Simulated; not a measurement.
# Sn on the Ca site in CaO: how the atoms around it move

Sn on the Ca site in CaO, a crystal with space group Fm3̄m: neutral, in a supercell of 64 atoms. The atoms were relaxed with LDA.

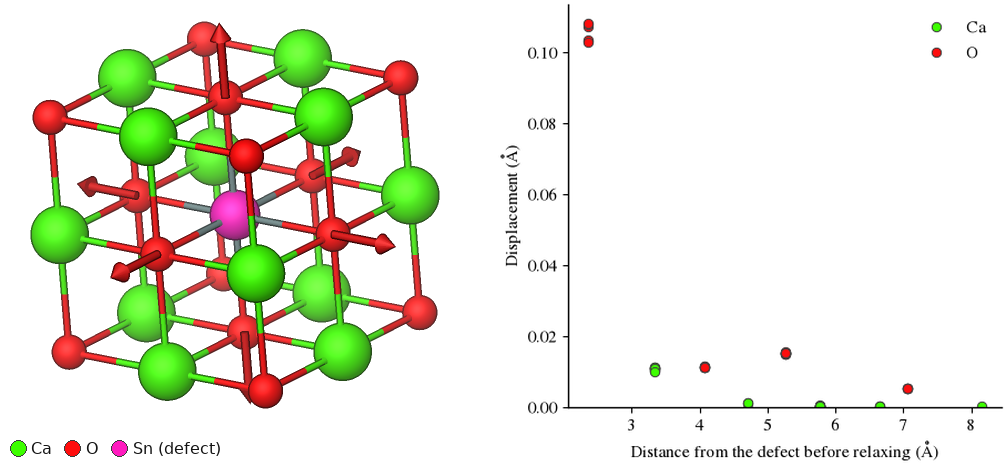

Left: the surroundings of the defect before relaxing, with arrows 14 times as long as the displacements. Right: how far each other atom moves.

The nearest neighbours of the Sn atom are six O. Their distance from it grows from 2.35 to 2.46 Å on average. The largest displacement of another atom is 0.11 Å; beyond 4.7 Å, half the shortest distance between a defect and its periodic image, no atom moves by more than 0.02 Å.

Measured cost: 17 s on 8 threads of Arm Neoverse V1, shared host (relaxation of atoms, LDA, Ca31SnO32, 64 atoms, k-mesh 1×1×1, cutoff 420 eV).
